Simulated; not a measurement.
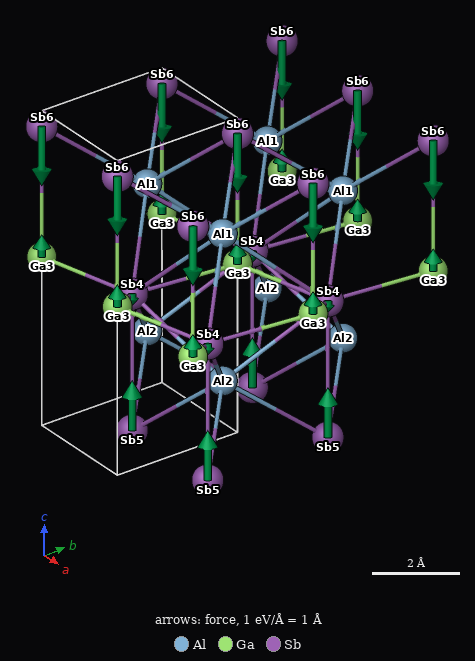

Starting geometry of crystalline Al2GaSb3 (a generated structure, set up in P3m1) (coarse preliminary run) with the computed forces as green arrows. The picture is a ball-and-stick view of the cell of the calculation, repeated 2 × 2 × 1 with one cell outlined, seen slightly off an axis.

Theory: DFT PBE, scalar-relativistic, plane waves, PAW.

Input file:
```yaml
crystal:
  lattice:
    - [4.5781296, 0.0, 0.0]
    - [-2.2890648, 3.96477654, 0.0]
    - [0.0, 0.0, 7.58371408]
  atoms:
    - { symbol: Al, position: [0.33333333, 0.66666667, 0.73048693] }
    - { symbol: Al, position: [0.33333333, 0.66666667, 0.26185635] }
    - { symbol: Ga, position: [0.0, 0.0, 0.53561807] }
    - { symbol: Sb, position: [0.66666667, 0.33333333, 0.47781441] }
    - { symbol: Sb, position: [0.66666667, 0.33333333, 0.04454629] }
    - { symbol: Sb, position: [0.0, 0.0, 0.94967699] }
basis:
  ecutwfc: 420
kpoints:
  mp_grid: { grid: [6, 6, 2] }
hamiltonian:
  xc: pbe
scf:
  occupations: { method: gaussian, width: 0.1 }
  lower_state_search: "off"
output:
  forces: true
  stress: true
  eigenvalues: true
relax:
  adjacent_minimum: "off"
  f_tol: 0.04
  max_steps: 70
  cell: { stress_tol: 0.4 }
```

Run as
```bash
dft run input.yaml --threads 1 --pin off --max-ram 2560MiB --backend cpu --events-out ev --progress --plain --runs-dir out
```

**What follows when this structure is relaxed?**

It isn't relaxed: the largest force vector, on Sb6, is 1.45 eV/Å. The final displacements have little in common with the starting forces (cosine between the two patterns −0.05). After 31 accepted moves (37 points after the start) the energy has fallen by 402 meV per atom. Largest force component: 1.4 eV/Å at the start, 0.0083 eV/Å at the end. Pressure: 8.98 GPa at the start and 0.03 GPa at the end. The line search rejected the trial steps at points 17, 24, 32, 35 of the run, counted from 0. The SCF was repeated twice at an unchanged geometry on a basis and grid sized afresh for the cell, which shifted the energy by 6.4 meV per atom at most. The largest move relative to the cell is that of Ga3, 2.66 Å along −c. By element the largest moves are Ga 2.66 Å, Al 1.57 Å, Sb 0.97 Å. The volume changes by +7.4 %, with a = b 4.578 → 4.149 Å (−9.4 %), c 7.584 → 9.914 Å (+30.7 %). Some distances before and after: Ga3–Sb6 3.140 → 6.261 Å, Ga3–Sb5 4.567 → 2.903 Å, Sb4–Sb5 3.286 → 4.695 Å, Ga3–Sb4 2.679 → 3.882 Å. Near contacts open: Ga3–Sb4 (2.68 → 3.88 Å), Ga3–Sb6 (3.14 → 6.26 Å), Sb4–Sb5 (3.29 → 4.70 Å). Bond angles that change, for instance: Sb5–Sb6–Sb5 113.4° → 83.1°, Al1–Sb6–Sb5 74.4° → 92.4°, Al1–Sb6–Sb5 163.1° → 174.0°. The space group stays P3m1 (No. 156).

Limits of the set-up: the k-point mesh may be coarse for a cell with partly filled bands.

Timing: the PBE cell relaxation behind this (6 atoms in its input) took 4.5 min of wall time on one thread of Arm Neoverse V2, with a peak memory of 0.4 GiB. The host was shared, and the program was a development build.
